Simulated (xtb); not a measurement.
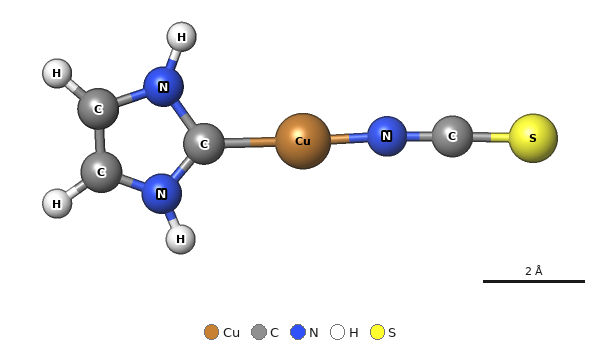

*The input geometry (ball-and-stick view, seen on its broad side). Sticks mark near contacts.*

Bond lengths as drawn: Cu–N 1.68 Å, C–C 1.28 Å, C–Cu 1.98 Å, C–H 1.08 to 1.09 Å, C–N 1.28 to 1.39 Å, C–S 1.61 Å and H–N 1.00 to 1.07 Å.

## Run report: C₄H₄CuN₃S, geometry relaxation (part 1 of 3)

The run: geometry relaxation of C₄H₄CuN₃S (Cu(IH)(NCS)), SMILES S=C=[N][Cu]<-[c-]1[nH]cc[nH+]1. Method and program: GFN2-xTB (xtb 6.7.1).

Output:
```
* xtb version 6.7.1
   ID    Z sym.   atoms
    1   29 Cu     1
    2    6 C      2, 4, 5, 12
    3    7 N      3, 6, 11
    4    1 H      7-10
    5   16 S      13

           -------------------------------------------------
          |                Calculation Setup                |
           -------------------------------------------------

          program call               : xtb start.xyz --ohess crude --uhf 0
          coordinate file            : start.xyz
          omp threads                :                     1

           -------------------------------------------------
          |                 G F N 2 - x T B                 |
           -------------------------------------------------

      * Hamiltonian:
        H0-scaling (s, p, d)           1.850000    2.230000    2.230000
        zeta-weighting                 0.500000
      * Dispersion:
        s8                             2.700000
        a1                             0.520000
        a2                             5.000000
        s9                             5.000000
      * Repulsion:
        kExp                           1.500000    1.000000
        rExp                           1.000000
      * Coulomb:
        alpha                          2.000000
        third order                    shell-resolved
        anisotropic                    true
        a3                             3.000000
        a5                             4.000000
        cn-shift                       1.200000
        cn-exp                         4.000000
        max-rad                        5.000000

          ...................................................
          :                      SETUP                      :
          :.................................................:
          :  # basis functions                  52          :
          :  # atomic orbitals                  50          :
          :  # shells                           24          :
          :  # electrons                        52          :
          :  max. iterations                   250          :
          :  Hamiltonian                  GFN2-xTB          :
          :  restarted?                      false          :
          :  GBSA solvation                  false          :
          :  PC potential                    false          :
          :  electronic temp.          300.0000000     K    :
          :  accuracy                    1.0000000          :
          :  -> integral cutoff          0.2500000E+02      :
          :  -> integral neglect         0.1000000E-07      :
          :  -> SCF convergence          0.1000000E-05 Eh   :
          :  -> wf. convergence          0.1000000E-03 e    :
          :  Broyden damping             0.4000000          :
          :  net charge                          0          :
          :  unpaired electrons                  0          :
          ...................................................

 iter      E             dE          RMSdq      gap      omega  full diag
   1    -26.6738838 -0.266739E+02  0.733E+00    3.99       0.0  T
   2    -26.7700107 -0.961269E-01  0.453E+00    3.16       1.0  T
   3    -26.7782949 -0.828420E-02  0.276E+00    2.01       1.0  T
   4    -26.7834839 -0.518898E-02  0.154E+00    1.71       1.0  T
   5    -26.7973984 -0.139145E-01  0.744E-01    1.80       1.0  T
   6    -26.7989108 -0.151235E-02  0.538E-01    1.85       1.0  T
   7    -26.7989427 -0.319802E-04  0.385E-01    1.83       1.0  T
   8    -26.7993196 -0.376874E-03  0.126E-01    1.87       1.0  T
   9    -26.7993996 -0.800320E-04  0.455E-02    1.85       1.0  T
  10    -26.7994046 -0.498129E-05  0.227E-02    1.85       1.2  T
  11    -26.7994067 -0.207706E-05  0.906E-03    1.84       3.1  T
  12    -26.7994068 -0.802918E-07  0.443E-03    1.84       6.3  T
  13    -26.7994068 -0.510716E-07  0.172E-03    1.84      16.1  T
  14    -26.7994068 -0.473360E-08  0.714E-04    1.84      38.9  T
  15    -26.7994068 -0.937643E-09  0.373E-04    1.84      74.4  T

   *** convergence criteria satisfied after 15 iterations ***

         #    Occupation            Energy/Eh            Energy/eV
      -------------------------------------------------------------
         1        2.0000           -0.7587087             -20.6455
       ...           ...                  ...                  ...
        20        2.0000           -0.3612431              -9.8299
        21        2.0000           -0.3611338              -9.8270
        22        2.0000           -0.3337930              -9.0830
        23        2.0000           -0.3324178              -9.0455
        24        2.0000           -0.3303742              -8.9899
        25        2.0000           -0.3295261              -8.9669
        26        2.0000           -0.3292253              -8.9587 (HOMO)
        27                         -0.2615781              -7.1179 (LUMO)
        28                         -0.2095353              -5.7017
        29                         -0.2091861              -5.6922
        30                         -0.2039664              -5.5502
        31                         -0.1181965              -3.2163
       ...                                ...                  ...
        50                          0.9666378              26.3036
      -------------------------------------------------------------
                  HL-Gap            0.0676472 Eh            1.8408 eV
             Fermi-level           -0.2954017 Eh           -8.0383 eV

 SCC (total)                   0 d,  0 h,  0 min,  0.017 sec
 SCC setup                      ...        0 min,  0.000 sec (  0.740%)
 Dispersion                     ...        0 min,  0.000 sec (  0.577%)
 classical contributions        ...        0 min,  0.000 sec (  0.133%)
 integral evaluation            ...        0 min,  0.002 sec ( 11.649%)
 iterations                     ...        0 min,  0.010 sec ( 60.404%)
 molecular gradient             ...        0 min,  0.004 sec ( 25.166%)
 printout                       ...        0 min,  0.000 sec (  1.251%)

         :::::::::::::::::::::::::::::::::::::::::::::::::::::
         ::                     SUMMARY                     ::
         :::::::::::::::::::::::::::::::::::::::::::::::::::::
         :: total energy             -26.473743565192 Eh    ::
         :: gradient norm              0.325128362027 Eh/a0 ::
         :: HOMO-LUMO gap              1.840773613056 eV    ::
         ::.................................................::
         :: SCC energy               -26.799506881481 Eh    ::
         :: -> isotropic ES            0.030567221707 Eh    ::
         :: -> anisotropic ES          0.002552938481 Eh    ::
         :: -> anisotropic XC         -0.000233133795 Eh    ::
         :: -> dispersion             -0.009877314703 Eh    ::
         :: repulsion energy           0.325763316289 Eh    ::
         :: add. restraining           0.000000000000 Eh    ::
         :: total charge               0.000000000000 e     ::
         :::::::::::::::::::::::::::::::::::::::::::::::::::::

      -----------------------------------------------------------
     |                   =====================                   |
     |                        A N C O P T                        |
     |                   =====================                   |
     |               Approximate Normal Coordinate               |
     |                Rational Function Optimizer                |
      -----------------------------------------------------------
      -----------------------------------------------------------
     |                   =====================                   |
     |                        A N C O P T                        |
     |                   =====================                   |
     |               Approximate Normal Coordinate               |
     |                Rational Function Optimizer                |
      -----------------------------------------------------------

          ...................................................
          :                      SETUP                      :
          :.................................................:
          :   optimization level             crude          :
          :   max. optcycles                   200          :
          :   ANC micro-cycles                  20          :
          :   degrees of freedom                33          :
          :.................................................:
          :   RF solver                   davidson          :
          :   write xtbopt.log                true          :
          :   linear?                        false          :
          :   energy convergence         0.5000000E-03 Eh   :
          :   grad. convergence          0.1000000E-01 Eh/α :
          :   maxmium RF displ.          1.0000000          :
          :   Hlow (freq-cutoff)         0.1000000E-01      :
          :   Hmax (freq-cutoff)         5.0000000          :
          :   S6 in model hess.         20.0000000          :
          ...................................................

generating ANC from exact Hessian ...
Using Lindh-Hessian (1995)
 Shifting diagonal of input Hessian by    1.0288559748948625E-002
 Lowest  eigenvalues of input Hessian
    0.010000    0.010207    0.000000    0.000000    0.000000    0.000000
    0.000000    0.000000    0.010525    0.014593    0.028526    0.038347
    0.047196    0.055134    0.061923    0.108864    0.118537    0.121847
 Highest eigenvalues
    1.631871    1.951211    2.024343    2.477099    2.491668    2.582219

........................................................................
.............................. CYCLE    1 ..............................
........................................................................

 iter      E             dE          RMSdq      gap      omega  full diag
   1    -26.7994068 -0.267994E+02  0.133E-04    1.84       0.0  T
   2    -26.7994068 -0.578844E-10  0.100E-04    1.84     277.3  T
   3    -26.7994068 -0.135785E-10  0.704E-05    1.84     394.1  T
     SCC iter.                  ...        0 min,  0.003 sec
     gradient                   ...        0 min,  0.006 sec
 * total energy  :   -26.4737436 Eh     change       -0.7505925E-09 Eh
   gradient norm :     0.3251344 Eh/α   predicted     0.0000000E+00 (-100.00%)
   displ. norm   :     0.3138809 α      lambda       -0.7320324E-01
   maximum displ.:     0.1380124 α      in ANC's #20, #21, #17, ...

........................................................................
.............................. CYCLE    2 ..............................
........................................................................

 iter      E             dE          RMSdq      gap      omega  full diag
   1    -26.8491617 -0.268492E+02  0.111E+00    1.83       0.0  T
   2    -26.8524117 -0.324999E-02  0.606E-01    1.86       1.0  T
   3    -26.8542618 -0.185007E-02  0.317E-01    1.86       1.0  T
   4    -26.8543430 -0.811992E-04  0.125E-01    1.87       1.0  T
   5    -26.8543842 -0.411965E-04  0.752E-02    1.87       1.0  T
   6    -26.8543995 -0.153917E-04  0.404E-02    1.87       1.0  T
   7    -26.8544024 -0.284712E-05  0.203E-02    1.87       1.4  T
   8    -26.8544023  0.969958E-07  0.866E-03    1.87       3.2  T
   9    -26.8544029 -0.559050E-06  0.315E-03    1.87       8.8  T
  10    -26.8544029 -0.261291E-07  0.153E-03    1.87      18.1  T
  11    -26.8544029 -0.152566E-08  0.620E-04    1.87      44.7  T
  12    -26.8544029 -0.134573E-08  0.300E-04    1.87      92.4  T
     SCC iter.                  ...        0 min,  0.013 sec
     gradient                   ...        0 min,  0.004 sec
 * total energy  :   -26.5215574 Eh     change       -0.4781385E-01 Eh
   gradient norm :     0.1003194 Eh/α   predicted    -0.4020766E-01 ( -15.91%)
   displ. norm   :     0.1745132 α      lambda       -0.1108389E-01
   maximum displ.:     0.0521451 α      in ANC's #7, #27, #8, ...

........................................................................
.............................. CYCLE    3 ..............................
........................................................................

 iter      E             dE          RMSdq      gap      omega  full diag
   1    -26.8723511 -0.268724E+02  0.377E-01    1.96       0.0  T
   2    -26.8727866 -0.435527E-03  0.228E-01    1.91       1.0  T
   3    -26.8729317 -0.145086E-03  0.127E-01    1.93       1.0  T
   4    -26.8729438 -0.120624E-04  0.482E-02    1.92       1.0  T
   5    -26.8729510 -0.724029E-05  0.241E-02    1.92       1.2  T
   6    -26.8729514 -0.390266E-06  0.158E-02    1.92       1.8  T
   7    -26.8729519 -0.525430E-06  0.757E-03    1.92       3.7  T
   8    -26.8729520 -0.136824E-07  0.181E-03    1.92      15.3  T
   9    -26.8729520 -0.254170E-07  0.972E-04    1.92      28.5  T
  10    -26.8729520 -0.284912E-08  0.419E-04    1.92      66.1  T
     SCC iter.                  ...        0 min,  0.006 sec
     gradient                   ...        0 min,  0.004 sec
 * total energy  :   -26.5277515 Eh     change       -0.6194103E-02 Eh
   gradient norm :     0.0473504 Eh/α   predicted    -0.5710725E-02 (  -7.80%)
   displ. norm   :     0.0988854 α      lambda       -0.2324675E-02
   maximum displ.:     0.0353257 α      in ANC's #7, #14, #23, ...

........................................................................
.............................. CYCLE    4 ..............................
........................................................................

 iter      E             dE          RMSdq      gap      omega  full diag
   1    -26.8656163 -0.268656E+02  0.237E-01    1.98       0.0  T
   2    -26.8657849 -0.168582E-03  0.166E-01    1.99       1.0  T
   3    -26.8659157 -0.130761E-03  0.739E-02    1.99       1.0  T
   4    -26.8659113  0.439105E-05  0.373E-02    1.99       1.0  T
   5    -26.8659187 -0.742156E-05  0.166E-02    1.99       1.7  T
   6    -26.8659193 -0.639779E-06  0.900E-03    1.99       3.1  T
   7    -26.8659194 -0.696713E-07  0.363E-03    1.99       7.6  T
   8    -26.8659194 -0.253924E-07  0.213E-03    1.99      13.0  T
   9    -26.8659194 -0.169872E-07  0.484E-04    1.99      57.3  T
  10    -26.8659194 -0.137849E-09  0.298E-04    1.99      93.2  T
     SCC iter.                  ...        0 min,  0.007 sec
     gradient                   ...        0 min,  0.006 sec
 * total energy  :   -26.5290794 Eh     change       -0.1327867E-02 Eh
   gradient norm :     0.0185196 Eh/α   predicted    -0.1173703E-02 ( -11.61%)
   displ. norm   :     0.0692469 α      lambda       -0.4860879E-03
   maximum displ.:     0.0305475 α      in ANC's #2, #5, #14, ...

........................................................................
.............................. CYCLE    5 ..............................
........................................................................
```

The xtb run behind this (13 atoms in its input) took 1.2 s on one thread of Intel Xeon at 2.7 GHz. Launch command: `xtb start.xyz --ohess crude --uhf 0 | tee start.out`. The host was shared, so the time is rough.
